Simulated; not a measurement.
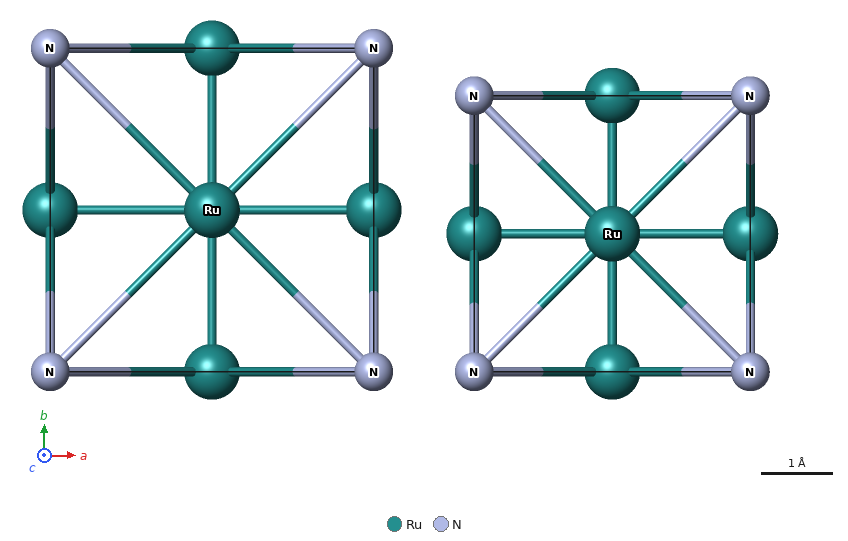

Two geometries of solid Ru4N (a generated structure, set up in Pm-3m) (coarse preliminary run), drawn at one scale. One is the start of a relaxation, the other its converged end. The picture is a ball-and-stick view of the cell of the calculation, seen along the c axis.

Computed with DFT PBE, scalar-relativistic, plane waves, PAW. (plane-wave cutoff 420 eV; k-point mesh 4 × 4 × 4; occupations gaussian; smearing width 0.1 eV; collinear spin; cell and atoms relaxed; force threshold 0.04 eV/Å; at most 70 steps)

**Which one is relaxed?**

The left one is the relaxed one. Over 7 accepted moves (9 points after the start) the energy falls by 2765 meV per atom. All forces vanish by symmetry, so only the cell relaxes. Pressure: 186.83 GPa at the start and 0.05 GPa at the end. At 2 points the geometry stayed and the basis and grid were re-selected for the new cell (energy shift of 92.5 meV per atom at most each time). No atom moves by more than 0.005 Å relative to the cell. The drawn cell changes as follows: a = b = c 3.905 → 4.574 Å (+17.1 %); the volume changes by +60.8 %. Near-neighbour distances that change, for instance: N–Ru 2.761 → 3.234 Å, Ru–Ru 2.761 → 3.234 Å, Ru–Ru 1.952 → 2.287 Å. The space group stays Pm-3m (No. 221). The program noted that the starting moments weren't kept. The run may lie on a higher electronic state than the lowest, so the end point isn't shown to be the ground-state structure. Cost: 2.3 min on 1 thread of Arm Neoverse N1 (shared host), peak memory 0.38 GiB.

Limits of the set-up: the k-point mesh is coarse for a cell with partly filled bands.
